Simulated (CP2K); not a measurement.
# B3LYP/6-31G(d) (spherical functions) run of SiCl2 (SMILES Cl[Si]Cl)

Aim: the energy change on altering one bond length of SiCl2 at B3LYP/6-31G* (spherical functions), from 2 runs. 

The results are computed with CP2K 2026.2.

5 further runs of the same task are left out: 3 that didn't finish, 2 set aside as unsound or not needed. Runs told in other sessions of the task aren't counted.

## (1) The structure to begin with

The species is SiCl2 (3 atoms), meant as a singlet with charge 0. As SMILES, `Cl[Si]Cl`. Geometry: relaxed at PBE0-D4/def2-TZVP.

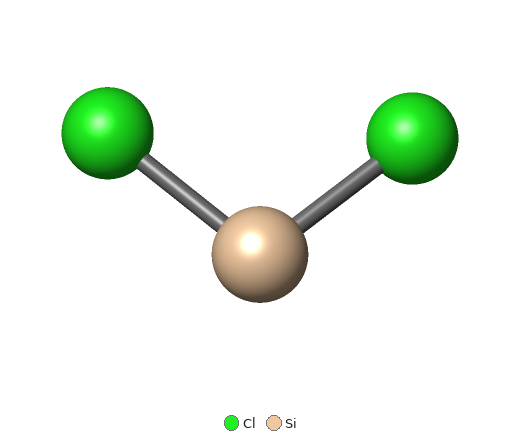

Viewed from a chosen angle; chlorine green, silicon light orange.

## (2) The energy at B3LYP/6-31G(d) (spherical functions)

run.inp reads:

```
&GLOBAL
 PROJECT run
 RUN_TYPE ENERGY
 PRINT_LEVEL MEDIUM
&END
&FORCE_EVAL
 METHOD Quickstep
 &DFT
  BASIS_SET_FILE_NAME ./6_31gs.basis
  POTENTIAL_FILE_NAME POTENTIAL
  ! Quickstep
  &QS
   METHOD GAPW
   EPS_DEFAULT 1.0E-10
  &END
  &MGRID
   CUTOFF 280
   REL_CUTOFF 50
   NGRIDS 4
  &END
  ! no periodic images
  &POISSON
   PERIODIC NONE
   POISSON_SOLVER MULTIPOLE
  &END
  &SCF
   SCF_GUESS ATOMIC
   EPS_SCF 1.0E-07
   MAX_SCF 80
   ADDED_MOS 5
   &DIAGONALIZATION
    ALGORITHM STANDARD
   &END
   &MIXING
    METHOD DIRECT_P_MIXING
    ALPHA 0.4
   &END
  &END
  &XC
   &XC_FUNCTIONAL
    &HYB_GGA_XC_B3LYP
    &END
   &END
   ! exact exchange
   &HF
    FRACTION 0.2
    &SCREENING
     EPS_SCHWARZ 1.0E-10
    &END
    &MEMORY
     MAX_MEMORY 1050
    &END
   &END
  &END
  &PRINT
   &MOMENTS
    PERIODIC F
    REFERENCE COM
    MAX_MOMENT 1
   &END
   &MO ON
    ENERGIES T
    OCCUPATION_NUMBERS T
    NDIGITS 6
    &EACH
     QS_SCF 0
    &END
    ADD_LAST NUMERIC
   &END
   &LOWDIN ON
   &END
   &HIRSHFELD OFF
   &END
  &END
 &END
 ! atoms, cell and kinds
 &SUBSYS
  &CELL
   ABC 8.2 10.2 7.8
   PERIODIC NONE
  &END
  &COORD
   Cl     0.293800     1.603800     0.338000
   Si    -0.770100    -0.010400    -0.422000
   Cl     0.476300    -1.593400     0.084000
  &END
  &TOPOLOGY
   &CENTER_COORDINATES
   &END
  &END
  &KIND Cl
   BASIS_SET 6-31Gs
   POTENTIAL ALL
   LEBEDEV_GRID 194
   RADIAL_GRID 100
  &END
  &KIND Si
   BASIS_SET 6-31Gs
   POTENTIAL ALL
   LEBEDEV_GRID 194
   RADIAL_GRID 100
  &END
 &END
&END
```

Started as:

```console
$ OMP_NUM_THREADS=1 cp2k.psmp run.inp > run.out
```

Standard output:

```text
CP2K| version string:                                       CP2K version 2026.2
[...]
 GLOBAL| Method name                                                        CP2K
[...]
 GLOBAL| Run type                                                         ENERGY
[...]
 DFT| Spin restricted Kohn-Sham (RKS) calculation                            RKS
 DFT| Multiplicity                                                             1
[...]
 DFT| Charge                                                                   0
[...]
 FUNCTIONAL| HYB_GGA_XC_B3LYP:
[...]
 QS| Method:                                                                GAPW
[...]
 QS| Density cutoff [a.u.]:                                                140.0
[...]
 QS| Relative density cutoff [a.u.]:                                        25.0
[...]
                             - Atoms:                                          3
[...]
                             - Spherical basis functions:                     54
[...]
 Number of electrons:                                                         48
[...]
     1 P_Mix/Diag. 0.40E+00    3.7     0.25852992     -1210.1541087635 -1.21E+03
[...]
    13 DIIS/Diag.  0.29E-07    1.1     7.7113E-09     -1209.9410390806  0.00E+00
  *** SCF run converged in    13 steps ***
[...]
  Overlap energy of the core charge distribution:               0.00000000812360
  Self energy of the core charge distribution:               -523.34526003814608
  Core Hamiltonian energy:                                   -693.06623514165426
  Hartree energy:                                              84.40039244662897
  Exchange-correlation energy:                                -10.44215969430547
  Hartree-Fock Exchange energy:                               -15.09445388253596
[...]
                     Mulliken Population Analysis
 #  Atom  Element  Kind  Atomic population                           Net charge
       1     Cl       1         17.227734                             -0.227734
       2     Si       2         13.544743                              0.455257
       3     Cl       1         17.227524                             -0.227524
 # Total charge                             48.000000                 -0.000000
[...]
  Dipole moment [Debye]
    X= -0.1032294E+01 Y= -0.1471636E-01 Z= -0.5679650E+00  Total=      1.1783169
 ENERGY| Total FORCE_EVAL ( QS ) energy [hartree]          -1209.941039080563996
[...]
```

It took 18 s on 1 thread of Arm Neoverse V1, shared host; peak memory 0.44 GiB.

## (3) The distorted shape at the same level

job.inp reads:

```
&GLOBAL
  PROJECT_NAME job
  RUN_TYPE ENERGY
  PRINT_LEVEL MEDIUM
&END GLOBAL
&FORCE_EVAL
  METHOD Quickstep
  &DFT
    BASIS_SET_FILE_NAME ./6_31gs.basis
    POTENTIAL_FILE_NAME POTENTIAL
    &QS
      METHOD GAPW
      EPS_DEFAULT 1.0E-10
    &END QS
    &MGRID
      CUTOFF 280
      REL_CUTOFF 50
      NGRIDS 4
    &END MGRID
    &POISSON
      PERIODIC NONE
      POISSON_SOLVER MULTIPOLE
    &END POISSON
    &SCF
      SCF_GUESS ATOMIC
      EPS_SCF 1.0E-07
      MAX_SCF 150
      ADDED_MOS 10
      &DIAGONALIZATION
        ALGORITHM STANDARD
      &END DIAGONALIZATION
      &MIXING
        METHOD DIRECT_P_MIXING
        ALPHA 0.4
      &END MIXING
    &END SCF
    &XC
      &XC_FUNCTIONAL
        &HYB_GGA_XC_B3LYP
        &END HYB_GGA_XC_B3LYP
      &END XC_FUNCTIONAL
      &HF
        FRACTION 0.2
        &SCREENING
          EPS_SCHWARZ 1.0E-10
        &END SCREENING
        &MEMORY
          MAX_MEMORY 1050
        &END MEMORY
      &END HF
    &END XC
    &PRINT
      &MOMENTS
        PERIODIC F
        REFERENCE COM
        MAX_MOMENT 1
      &END MOMENTS
      &MO ON
        ENERGIES T
        OCCUPATION_NUMBERS T
        NDIGITS 6
        &EACH
          QS_SCF 0
        &END EACH
        ADD_LAST NUMERIC
      &END MO
      &LOWDIN ON
      &END LOWDIN
      &HIRSHFELD OFF
      &END HIRSHFELD
    &END PRINT
  &END DFT
  &SUBSYS
    &CELL
      ABC 9.7 12.1 8.1
      PERIODIC NONE
    &END CELL
    &COORD
      Cl    -1.201881     3.503401    -0.269200
      Si    -2.265781     1.889201    -1.029200
      Cl     0.476300    -1.593400     0.084000
    &END COORD
    &TOPOLOGY
      &CENTER_COORDINATES
      &END CENTER_COORDINATES
    &END TOPOLOGY
    &KIND Cl
      BASIS_SET 6-31Gs
      POTENTIAL ALL
      LEBEDEV_GRID 194
      RADIAL_GRID 100
    &END KIND
    &KIND Si
      BASIS_SET 6-31Gs
      POTENTIAL ALL
      LEBEDEV_GRID 194
      RADIAL_GRID 100
    &END KIND
  &END SUBSYS
&END FORCE_EVAL
```

Started as:

```console
$ OMP_NUM_THREADS=1 cp2k.psmp job.inp > job.out
```

Standard output:

```text
CP2K| version string:                                       CP2K version 2026.2
[...]
 GLOBAL| Method name                                                        CP2K
[...]
 GLOBAL| Run type                                                         ENERGY
[...]
 DFT| Spin restricted Kohn-Sham (RKS) calculation                            RKS
 DFT| Multiplicity                                                             1
[...]
 DFT| Charge                                                                   0
[...]
 FUNCTIONAL| HYB_GGA_XC_B3LYP:
[...]
 QS| Method:                                                                GAPW
[...]
 QS| Density cutoff [a.u.]:                                                140.0
[...]
 QS| Relative density cutoff [a.u.]:                                        25.0
[...]
                             - Atoms:                                          3
[...]
                             - Spherical basis functions:                     54
[...]
 Number of electrons:                                                         48
[...]
     1 P_Mix/Diag. 0.40E+00    3.6     0.23442303     -1209.8135156133 -1.21E+03
[...]
    66 DIIS/Diag.  0.50E-07    1.3     0.00000008     -1209.7975351486  4.55E-13
  *** SCF run converged in    66 steps ***
[...]
  Overlap energy of the core charge distribution:               0.00000000406508
  Self energy of the core charge distribution:               -523.34526003814608
  Core Hamiltonian energy:                                   -693.30883434551470
  Hartree energy:                                              84.70035549607773
  Exchange-correlation energy:                                -10.33859508906733
  Hartree-Fock Exchange energy:                               -15.05338843365008
[...]
                     Mulliken Population Analysis
 #  Atom  Element  Kind  Atomic population                           Net charge
       1     Cl       1         17.116273                             -0.116273
       2     Si       2         13.396039                              0.603961
       3     Cl       1         17.487688                             -0.487688
 # Total charge                             48.000000                 -0.000000
[...]
  Dipole moment [Debye]
    X= -0.6470134E+01 Y=  0.7980835E+01 Z= -0.2663207E+01  Total=     10.6136248
 ENERGY| Total FORCE_EVAL ( QS ) energy [hartree]          -1209.797535148612269
[...]
```

Wall time 90 s (1 thread of Arm Neoverse V1, shared host); peak memory 0.53 GiB.

## (4) Summary of results

Level: B3LYP/6-31G* (spherical functions).

| quantity | value |
| --- | --- |
| first shape: total energy | -1209.94104 Eh |
| first shape: dipole moment | 1.18 D |
| first shape: HOMO energy | -7.49 eV |
| first shape: LUMO energy | -3.00 eV |
| first shape: HOMO–LUMO gap | 4.49 eV |
| distorted shape: total energy | -1209.79754 Eh |
| distorted shape: dipole moment | 10.61 D |
| distorted shape: HOMO energy | -5.97 eV |
| distorted shape: LUMO energy | -5.11 eV |
| distorted shape: HOMO–LUMO gap | 0.86 eV |
| energy change with the Si2–Cl3 bond stretched from 2.077 to 4.570 Å | 3.905 eV |

What this shows: One bond (distorted shape) is far stretched, which a spin-restricted single reference describes badly; a broken-symmetry solution may lie lower. With the Si2–Cl3 bond stretched from 2.077 to 4.570 Å the energy rises by 3.90 eV (90 kcal/mol). The first shape isn't relaxed at this level, so the change isn't measured from a minimum. A restricted reference can't describe the breaking bond well at this length.
